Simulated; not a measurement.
HNPSi (SMILES [Si]#[N+][PH-]) (doublet)

```yaml
atoms:
  - { symbol: N, position_ang: [-1.6298, -2.6848, 2.3839] }
  - { symbol: P, position_ang: [-2.3154, -3.9629, 1.5943] }
  - { symbol: Si, position_ang: [-0.9639, -1.3750, 2.9981] }
  - { symbol: H, position_ang: [-2.4742, -4.8454, 2.7196] }
```

Geometry: B3LYP-D3(BJ)/6-311G**.

These are results of an electronic-structure code, isolated molecule in a Gaussian basis; Kohn-Sham density functional theory, functional PBE0, not measurements.

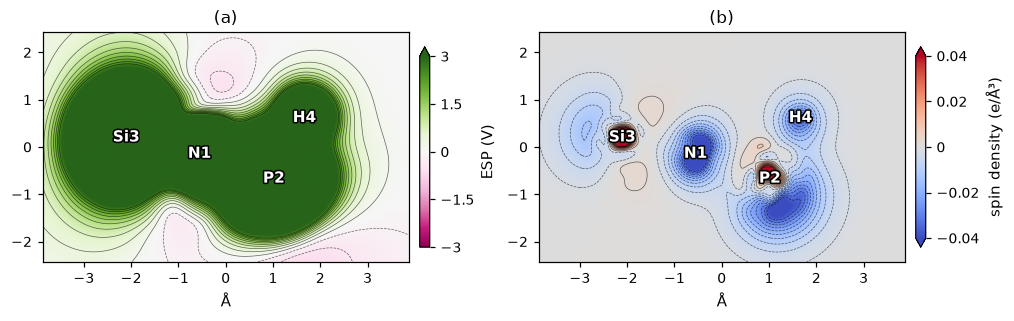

Figure 1. (a) electrostatic potential; (b) spin density (α minus β) on the molecular plane.

### What do the fields say about this system?

- The plane passes through N, P, Si and H nuclei.
- The unpaired spin (1 electron) lies mostly on P2 (about 0.7) and Si3 (about 0.3), in electrons by Hirshfeld's partition.
- In this plane, outside the dense part of the molecule, the potential is most negative (−0.6 V) near P2.

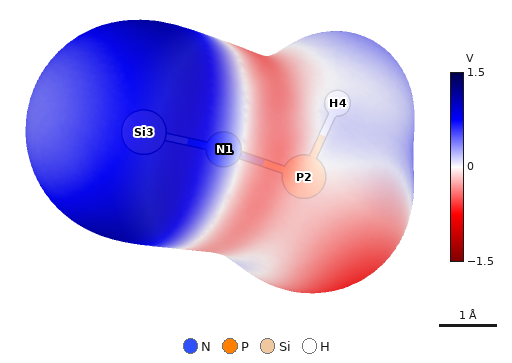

Figure 2. The molecular electrostatic potential painted on the density surface at 0.002 e/bohr³, seen at a tilt; the colour scale runs from red (negative) to blue (positive).

### Which sites attract a positive test charge, and which a negative one?

A positive charge is drawn to the negative regions and a negative charge to the positive ones. The most negative region (about −0.7 V) lies over P2, the most positive (about +1.1 V) over Si3.

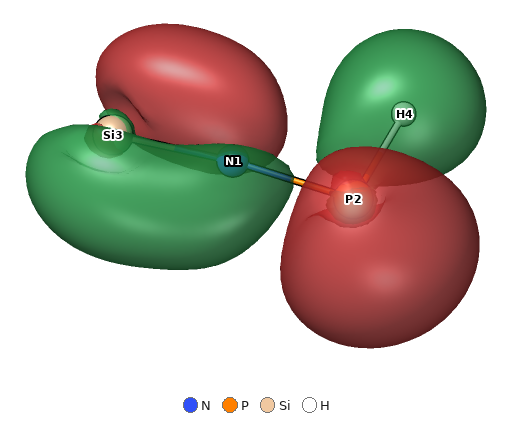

Figure 3. The HOMO (β) at ±0.08 Å⁻³ᐟ² (green and red are the two phases), seen at a tilt.

### Where does this orbital lie, and at what energy?

Its weight (Hirshfeld) is mainly on P2 (about 45 %), N1 (about 25 %), Si3 (about 15 %) and H4 (about 15 %); it is symmetric in the molecular plane (an in-plane orbital: σ, lone-pair or in-plane π type). Its energy is −7.15 eV.

Cost: the run behind this (4 atoms in its input) needed 14 s of wall time on one thread of AMD EPYC (Zen 3). The command was `dft run input.yaml --threads 1 --pin off --max-ram 2610MiB --events-out events.jsonl --progress --plain --runs-dir runs`. The host was shared, so the time is rough. The program was a development build.
